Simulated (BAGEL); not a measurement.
**C2H6Cl2Si (dichlorodimethylsilane) at HF/def2-SVP (density fitting with cc-pvqz-jkfit)**

Aim: the energy change on altering one bond length of C2H6Cl2Si (dichlorodimethylsilane) at HF/def2-SVP (density fitting with cc-pvqz-jkfit), from 2 runs. 

The results are computed with BAGEL 1.2.2.

1 further run of the same task is left out (set aside as unsound or not needed).

### Step 1. The molecule

C2H6Cl2Si has 11 atoms, charge 0, and is taken as a singlet. SMILES: `C[Si](C)(Cl)Cl`. The coordinates come from a PBE0-D4/def2-TZVP relaxation.

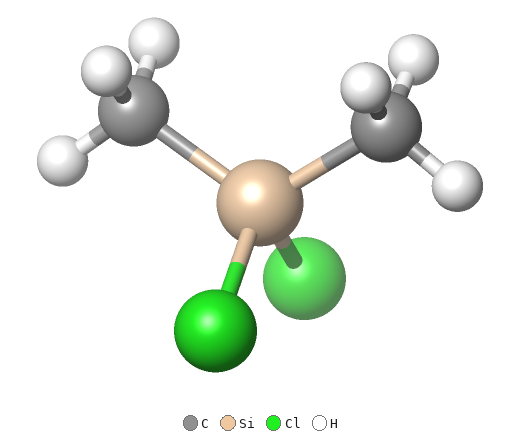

Viewed from a chosen angle; carbon grey, silicon light orange, chlorine green, hydrogen white.

### Step 2. A single-point energy at HF/def2-SVP (density fitting with cc-pvqz-jkfit)

hf.json reads:

```json
{ "bagel" : [

{
  "title" : "molecule",
  "basis" : "svp",
  "df_basis" : "cc-pvqz-jkfit",
  "angstrom" : true,
  "geometry" : [
    { "atom" : "C", "xyz" : [      -1.474780,       0.260330,       0.569630 ] },
    { "atom" : "Si", "xyz" : [       0.049440,       0.400780,      -0.470390 ] },
    { "atom" : "C", "xyz" : [       1.413930,      -0.753620,       0.009340 ] },
    { "atom" : "Cl", "xyz" : [      -0.457830,       0.039560,      -2.432040 ] },
    { "atom" : "Cl", "xyz" : [       0.750400,       2.332220,      -0.351670 ] },
    { "atom" : "H", "xyz" : [      -1.240880,       0.476080,       1.614990 ] },
    { "atom" : "H", "xyz" : [      -2.234960,       0.966850,       0.231850 ] },
    { "atom" : "H", "xyz" : [      -1.886320,      -0.749770,       0.503510 ] },
    { "atom" : "H", "xyz" : [       1.724400,      -0.565080,       1.039920 ] },
    { "atom" : "H", "xyz" : [       2.278000,      -0.616910,      -0.643230 ] },
    { "atom" : "H", "xyz" : [       1.078600,      -1.790430,      -0.071900 ] }
  ]
},

{
  "title" : "hf"
},

{
  "title" : "print",
  "file" : "orbitals.molden",
  "orbitals" : true
}

]}
```

Command:

```
$ BAGEL_NUM_THREADS=1 BAGEL hf.json > hf.out
```

The program printed:

```text
* using 1 threads per process

  ===============================================================
  ===============================================================

  *** Geometry ***

  { "atom" : "C", "xyz" : [     -2.786930,      0.491952,      1.076445 ] },
  { "atom" : "Si", "xyz" : [      0.093428,      0.757364,     -0.888908 ] },
  { "atom" : "C", "xyz" : [      2.671940,     -1.424135,      0.017650 ] },
  { "atom" : "Cl", "xyz" : [     -0.865173,      0.074758,     -4.595890 ] },
  { "atom" : "Cl", "xyz" : [      1.418050,      4.407257,     -0.664560 ] },
  { "atom" : "H", "xyz" : [     -2.344923,      0.899661,      3.051889 ] },
  { "atom" : "H", "xyz" : [     -4.223462,      1.827082,      0.438133 ] },
  { "atom" : "H", "xyz" : [     -3.564628,     -1.416860,      0.951496 ] },
  { "atom" : "H", "xyz" : [      3.258644,     -1.067846,      1.965164 ] },
  { "atom" : "H", "xyz" : [      4.304796,     -1.165791,     -1.215529 ] },
  { "atom" : "H", "xyz" : [      2.038259,     -3.383422,     -0.135871 ] },

  Number of auxiliary basis functions:      962

  Since a DF basis is specified, we compute 2- and 3-index integrals:
    o Being stored without compression. Storage requirement is 0.097 GB

  Number of basis functions:      112
  Number of electrons      :       66

    * METHOD: MOLECULE                             1.63

  *** RHF ***

  === Nuclear Repulsion ===
   364.6542020153

      * DIIS with orbital gradients will be used.

  === RHF iteration (svp) ===
      0      -1286.71313145          0.01169732           0.43
      1      -1286.84180363          0.00470286           0.41
      2      -1286.86118404          0.00096080           0.41
      3      -1286.86231726          0.00013208           0.44
      4      -1286.86233700          0.00003725           0.42
      5      -1286.86233878          0.00000875           0.42
      6      -1286.86233889          0.00000238           0.42
      7      -1286.86233890          0.00000038           0.43
      8      -1286.86233890          0.00000012           0.42
      9      -1286.86233890          0.00000004           0.42
     10      -1286.86233890          0.00000001           0.44
    * SCF iteration converged.

    * Permanent dipole moment:
           (    0.079788,     0.646826,    -0.759143) a.u.

    * METHOD: HF                                   5.45

    * METHOD: PRINT                                0.02

  ===============================================================
```

Wall time 7.5 s (1 thread of Intel Xeon Platinum 8259CL at 2.50GHz (Skylake/Cascade Lake), shared host); peak memory 0.32 GiB.

### Step 3. The distorted shape

input.json reads:

```json
{ "bagel": [

{
  "title": "molecule",
  "basis": "svp",
  "df_basis": "cc-pvqz-jkfit",
  "angstrom": true,
  "geometry": [
    { "atom": "C", "xyz": [   -1.825262,   -0.705394,    0.510270 ] },
    { "atom": "Si", "xyz": [   -0.301042,   -0.564944,   -0.529750 ] },
    { "atom": "C", "xyz": [    1.063448,   -1.719344,   -0.050020 ] },
    { "atom": "Cl", "xyz": [   -0.808312,   -0.926164,   -2.491400 ] },
    { "atom": "Cl", "xyz": [    0.750400,    2.332220,   -0.351670 ] },
    { "atom": "H", "xyz": [   -1.591362,   -0.489644,    1.555630 ] },
    { "atom": "H", "xyz": [   -2.585442,    0.001126,    0.172490 ] },
    { "atom": "H", "xyz": [   -2.236802,   -1.715494,    0.444150 ] },
    { "atom": "H", "xyz": [    1.373918,   -1.530804,    0.980560 ] },
    { "atom": "H", "xyz": [    1.927518,   -1.582634,   -0.702590 ] },
    { "atom": "H", "xyz": [    0.728118,   -2.756154,   -0.131260 ] }
  ]
},
{ "title": "hf" },
{ "title": "print", "file": "orbitals.molden", "orbitals": true }

]}
```

Command:

```
$ BAGEL_NUM_THREADS=1 BAGEL input.json > input.out
```

The program printed:

```text
* using 1 threads per process

  ===============================================================
  ===============================================================

  *** Geometry ***

  { "atom" : "C", "xyz" : [     -3.449245,     -1.333001,      0.964271 ] },
  { "atom" : "Si", "xyz" : [     -0.568887,     -1.067589,     -1.001082 ] },
  { "atom" : "C", "xyz" : [      2.009625,     -3.249089,     -0.094524 ] },
  { "atom" : "Cl", "xyz" : [     -1.527488,     -1.750196,     -4.708064 ] },
  { "atom" : "Cl", "xyz" : [      1.418050,      4.407257,     -0.664560 ] },
  { "atom" : "H", "xyz" : [     -3.007238,     -0.925293,      2.939715 ] },
  { "atom" : "H", "xyz" : [     -4.885777,      0.002128,      0.325959 ] },
  { "atom" : "H", "xyz" : [     -4.226943,     -3.241814,      0.839322 ] },
  { "atom" : "H", "xyz" : [      2.596329,     -2.892800,      1.852990 ] },
  { "atom" : "H", "xyz" : [      3.642481,     -2.990745,     -1.327703 ] },
  { "atom" : "H", "xyz" : [      1.375944,     -5.208376,     -0.248045 ] },

  Number of auxiliary basis functions:      962

  Since a DF basis is specified, we compute 2- and 3-index integrals:
    o Being stored without compression. Storage requirement is 0.097 GB

  Number of basis functions:      112
  Number of electrons      :       66

    * METHOD: MOLECULE                             1.72

  *** RHF ***

  === Nuclear Repulsion ===
   324.3542158831

      * DIIS with orbital gradients will be used.

  === RHF iteration (svp) ===
      0      -1286.55914056          0.01175615           0.44
      1      -1286.72052471          0.00535103           0.43
      2      -1286.75339440          0.00113962           0.42
      3      -1286.75535196          0.00034260           0.45
      4      -1286.75550161          0.00006490           0.43
      5      -1286.75551671          0.00002170           0.42
      6      -1286.75551866          0.00000752           0.44
      7      -1286.75551893          0.00000256           0.43
      8      -1286.75551896          0.00000050           0.43
      9      -1286.75551896          0.00000016           0.46
     10      -1286.75551896          0.00000007           0.48
     11      -1286.75551896          0.00000003           0.45
     12      -1286.75551896          0.00000001           0.43
     13      -1286.75551896          0.00000000           0.50
    * SCF iteration converged.

    * Permanent dipole moment:
           (    0.828004,     2.708906,    -0.633178) a.u.

    * METHOD: HF                                   6.96

    * METHOD: PRINT                                0.02

  ===============================================================
```

Wall time 9 s (1 thread of Intel Xeon Platinum 8259CL at 2.50GHz (Skylake/Cascade Lake), shared host); peak memory 0.32 GiB.

### Step 4. Summary of results

At HF/def2-SVP (density fitting with cc-pvqz-jkfit):

```
                                                           quantity           value
                                          first shape: total energy  -1286.86234 Eh
                                         first shape: dipole moment          2.54 D
                                           first shape: HOMO energy       -11.79 eV
                                           first shape: LUMO energy         4.31 eV
                                         first shape: HOMO–LUMO gap        16.09 eV
                                      distorted shape: total energy  -1286.75552 Eh
                                     distorted shape: dipole moment          7.38 D
                                       distorted shape: HOMO energy       -10.01 eV
                                       distorted shape: LUMO energy         0.26 eV
                                     distorted shape: HOMO–LUMO gap        10.27 eV
energy change with the Si2–Cl5 bond stretched from 2.058 to 3.087 Å        2.907 eV
```

**Reading.** With the Si2–Cl5 bond stretched from 2.058 to 3.087 Å the energy rises by 2.91 eV (67 kcal/mol). The first shape isn't relaxed at this level, so the change isn't measured from a minimum. A restricted reference can't describe the breaking bond well at this length.
